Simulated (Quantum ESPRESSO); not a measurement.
# CF and CCl side by side

CF and CCl in single layers of one structure, both computed with PBE in Quantum ESPRESSO. They differ in one element alone, F and Cl, which stand in one column of the periodic table. Each panel has its zero at its own valence-band top.

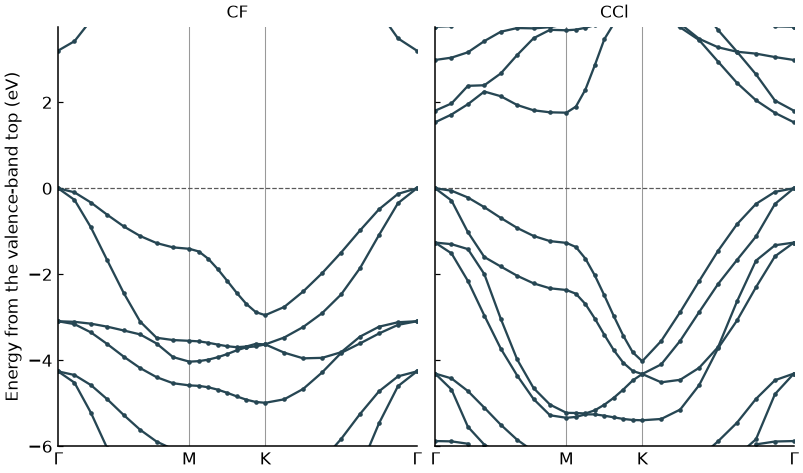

| compound | a (Å) | gap on the path (eV) | kind | valence top | conduction bottom |
| --- | --- | --- | --- | --- | --- |
| CF | 2.61 | 3.20 | direct | Γ | Γ |
| CCl | 2.91 | 1.53 | direct | Γ | Γ |

From CF to CCl the gap falls, from 3.20 to 1.53 eV. Both gaps are direct on this path.

Wall times in the study that this comes from, which may hold more runs than are used here (Quantum ESPRESSO's pw.x, PBE, 4 atoms, cutoff 74 Ry), on shared hosts:

| run | formula | k-mesh | hardware | wall time |
| --- | --- | --- | --- | --- |
| SCF | CF | 15×15×1 | 8 MPI ranks of Arm Neoverse V1 | 9.6 s |
| bands at fixed density | CF | – | 8 MPI ranks of Arm Neoverse V1 | 4.3 s |
| SCF | CCl | 12×12×1 | 4 MPI ranks of Arm Neoverse V1 | 14 s |
| bands at fixed density | CCl | – | 4 MPI ranks of Arm Neoverse V1 | 7.4 s |

Each time is that of one step. Some steps read the files of earlier runs, which need not all be listed here.

[This study's Quantum ESPRESSO runs used version 7.5.]
